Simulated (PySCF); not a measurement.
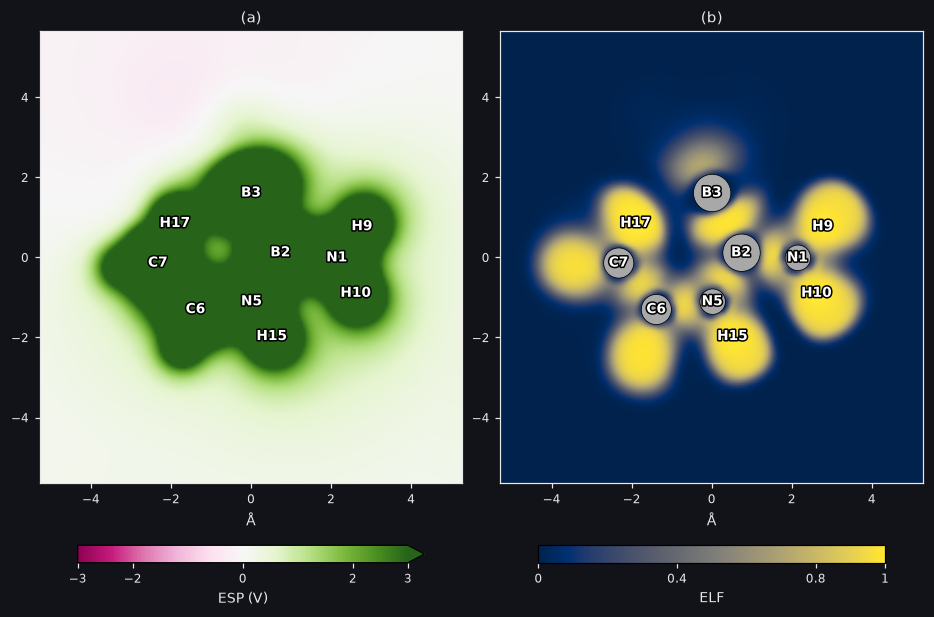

Figure 1: C3H12B2N2Si (SMILES NB(B[SiH3])NC1CC1). (a) molecular electrostatic potential; (b) ELF on the plane of atoms B2, N1 and H10. Grey discs cover the atomic cores in the ELF map.

Geometry: GFN2-xTB.

The calculation used PBE0/pcSseg-1, SCF density, gas phase, non-relativistic (PySCF 2.14.0).

```xyz
20

N    -0.5823   -2.6061    0.5402
B    -0.3104   -1.2189    0.5664
B    -1.4871   -0.1003    0.2065
Si   -1.9396    0.3710   -1.6432
N     1.0256   -0.8663    0.8908
C     1.6170    0.4269    0.9195
C     0.7948    1.6529    0.6889
C     1.7965    1.2303   -0.3468
H    -1.4877   -2.9927    0.3474
H     0.1044   -3.3112    0.7488
H    -2.1995    0.3217    1.0473
H    -0.8859    0.1511   -2.6544
H    -2.3267    1.7803   -1.8604
H    -3.0884   -0.4089   -2.1452
H     1.7050   -1.6001    1.0323
H     2.4135    0.5098    1.6555
H    -0.2523    1.5095    0.4531
H     0.9940    2.5327    1.2825
H     2.6918    1.8211   -0.4703
H     1.4121    0.8079   -1.2619
```

Q: What do the fields say about this system?

A: Atoms in the plane: N, B, C and H. B–N (1.41 Å): the ELF peaks at about 0.95 between the atoms; a polar covalent bond. C–N (1.42 Å): the ELF peaks at about 0.95 between the atoms; a covalent bond. C–C (1.49 Å): the ELF peaks at about 0.90 between the atoms: localised, covalent bonding. B–B (1.66 Å): the ELF peaks at about 1 between the atoms (localised, covalent bonding). N–H (1.00 Å): the ELF climbs to about 1 towards the hydrogen, as it does in any bond to H (a covalent bond by its length). Outside the dense part of the molecule the potential is most negative (−0.3 V) near H13, which lies off the plane.

The PBE0/pcSseg-1 NMR shielding run behind this (20 atoms in its input) needed 88 s of wall time on one thread of Arm Neoverse N1, with a peak memory of 0.92 GiB. The host was shared with other jobs, which can slow a run.
